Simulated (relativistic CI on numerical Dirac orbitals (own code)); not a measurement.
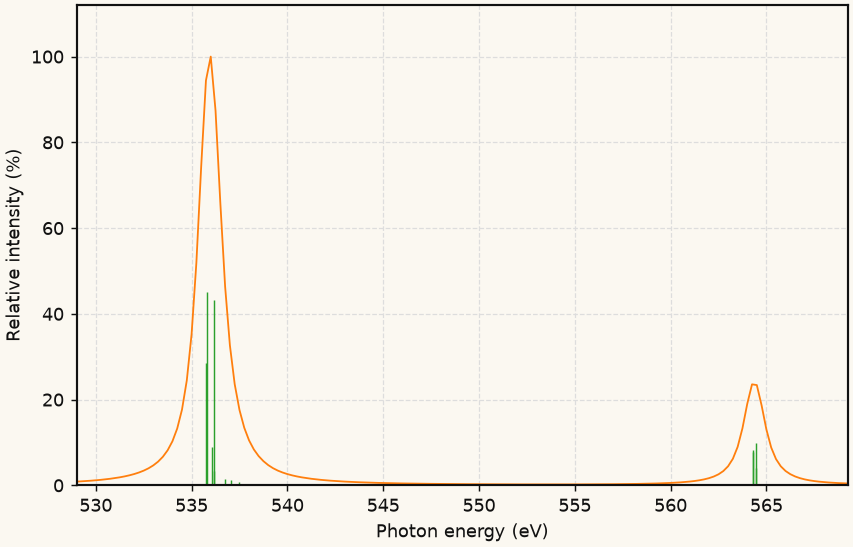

M₂,₃ X-ray absorption of Pd III (Pd²⁺), [Kr] 4d⁸, in a field of D3d symmetry with 10Dq = 13,200, Dσ = −1,200, Dτ = −400 cm⁻¹. Sticks are the strongest transitions, on a scale of their own. Multiplet model: relativistic Dirac–Coulomb–Breit theory, one configuration a step, Slater integrals scaled by 0.8, 10 K, Voigt broadening (Lorentzian 1.2 eV, Gaussian 0.4 eV full widths), computed with a radial Dirac CI code.

> Give the peaks, the centroid and the ground-state spin.

The main maxima lie at 536.0 eV (100) and 564.4 eV (24), heights in % of the largest; the centroid is at 541.2 eV. The lower edge holds 0.82 of the intensity (branching ratio, edges parted at 551 eV), and the core spin-orbit splitting of the orbitals is 28.3 eV. The ground state has S = 1.00.

Caveat: free-ion energies, so absolute edge positions are off by a few eV from solids.
